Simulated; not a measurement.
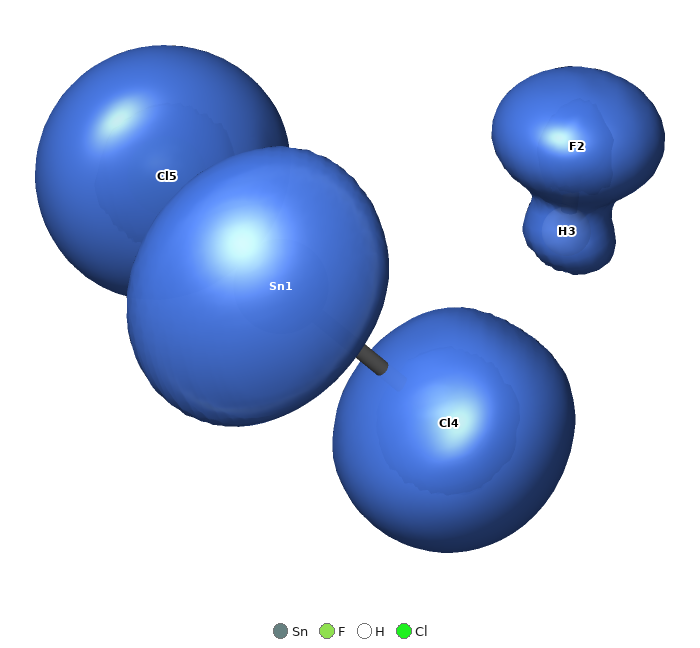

*Cl2Sn···HF. Isosurface of the ELF at 0.75 (blue), seen across its widest extent. Core shells and regions of very low density are left out.*

Core potentials replace the inner electrons of Sn; not at a stationary point (largest force 1.4 eV/Å).

Level of theory: RKS BLYP-D4/def2-mTZVP.

```json
{"atom": "Sn", "x (Å)": "1.0267", "y (Å)": "1.1151", "z (Å)": "-0.4950"}
{"atom": "F", "x (Å)": "-0.2046", "y (Å)": "-1.8942", "z (Å)": "-0.5598"}
{"atom": "H", "x (Å)": "-0.1756", "y (Å)": "-1.5233", "z (Å)": "0.2919"}
{"atom": "Cl", "x (Å)": "0.4372", "y (Å)": "0.0860", "z (Å)": "1.6958"}
{"atom": "Cl", "x (Å)": "-1.0837", "y (Å)": "2.2164", "z (Å)": "-0.9330"}
```

**What do the ELF domains correspond to?**

The surface consists of one lobe on Sn, pointing away from the bonds (lone pairs), two regions wrapped around Cl (the valence shell of each) and one joined region spread over several atoms (F, H), in which their bonds and any lone pairs are merged.

Values along some short contacts:
Cl4···H3 (2.22 Å): the ELF dips to about 0.10 between them; by its geometry a hydrogen bond between the two molecules, with no shared pair. Sn–Cl (2.42 Å): the ELF peaks at about 0.85 in the valence shell of Cl, 0.8 Å from its nucleus, and drops to about 0.20 between the two atoms.

Cost: the BLYP-D4/def2-mTZVP relaxation behind this (5 atoms in its input) took 16 s of wall time on 2 threads of Arm Neoverse V1, with a peak memory of 0.14 GiB. The command was `dft run input.yaml --threads 2 --pin off --max-ram 3072MiB --backend cpu --events-out ev --progress --plain --runs-dir out`. The host was shared with other jobs. The program was a development build.
